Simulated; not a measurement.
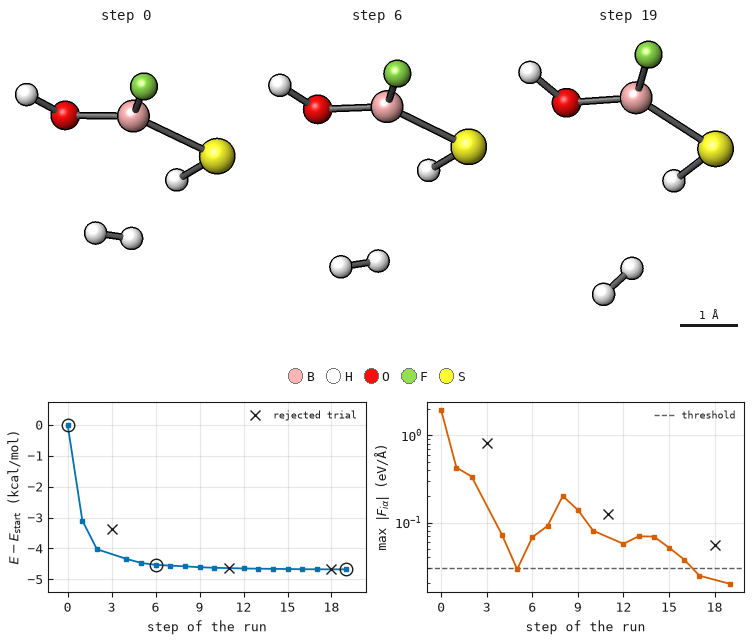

Frames of a relaxation of BH4SOF, marked on the history of the run. Style: ball-and-stick. Shown from a free direction.

The run was meant to prepare an end point of a later path (reaction) calculation, from a guessed geometry; whether the relaxed structure still is that end point isn't judged here.

Method: RKS PBE-D4/def2-SVP.

Input
```yaml
crystal:
  periodic: [false, false, false]
  atoms:
    - { symbol: B, position_ang: [0.091106, 0.615878, -0.177555] }
    - { symbol: H, position_ang: [-0.09389, -0.580215, 1.893134] }
    - { symbol: O, position_ang: [1.33041, 0.072633, -0.286909] }
    - { symbol: H, position_ang: [1.294851, -0.820714, -0.677674] }
    - { symbol: F, position_ang: [-1.000452, -0.008932, -0.647532] }
    - { symbol: S, position_ang: [-0.147765, 2.297161, 0.594168] }
    - { symbol: H, position_ang: [1.165062, 2.423542, 0.933435] }
    - { symbol: H, position_ang: [-0.250221, 0.113947, 2.017134] }
basis:
  gaussian: { orbitals: def2-SVP }
hamiltonian:
  xc: pbe
  dispersion: d4
relax:
  f_tol: 0.03
  max_steps: 50
```

Run as
```bash
dft run input.yaml --threads 1 --pin off --max-ram 2048MiB --backend cpu --events-out ev --progress --plain --runs-dir out
```

**What happens along the run?**

The largest move after the best rigid fit is that of H2, 1.11 Å. Largest moves by element: H 1.11 Å, F 0.61 Å, B 0.34 Å, O 0.23 Å, S 0.16 Å. Among the contacts that change: H2–H8 0.722 → 0.770 Å, B1–S6 1.865 → 1.823 Å. After 16 accepted moves (19 points after the start) the energy has fallen by 4.67 kcal/mol. The largest force component goes from 1.9 to 0.02 eV/Å. The line search rejected the trial steps at points 3, 11, 18 of the run, counted from 0. The forces were under the threshold at step 5 (counted from 0), but the run went on from there. Cost: 22 s on 1 thread of Intel(R) Xeon(R) 6975P-C (Granite Rapids), on a shared host, peak memory 0.16 GiB. From step 0 to 6: H2 moves most (0.68 Å), energy −4.53 kcal/mol. From step 6 to 19: H2 moves most (0.51 Å), energy −0.14 kcal/mol.

```csv
step,"E − E(0), kcal/mol","largest force component, eV/Å",note
0,0.00,1.9318,
1,-3.09,0.4276,
2,-4.02,0.3369,
3,-3.36,0.8113,rejected
4,-4.33,0.0723,
5,-4.47,0.0291,
6,-4.53,0.0679,
7,-4.55,0.0915,
8,-4.58,0.2013,
9,-4.61,0.1390,
10,-4.62,0.0806,
11,-4.62,0.1238,rejected
12,-4.65,0.0569,
13,-4.65,0.0696,
14,-4.66,0.0689,
15,-4.67,0.0515,
16,-4.67,0.0375,
17,-4.67,0.0245,
18,-4.67,0.0546,rejected
19,-4.67,0.0198,
```

Limits of the set-up: the start holds two separate molecules, 2.3 Å apart at their closest, whose relative position is a soft coordinate.
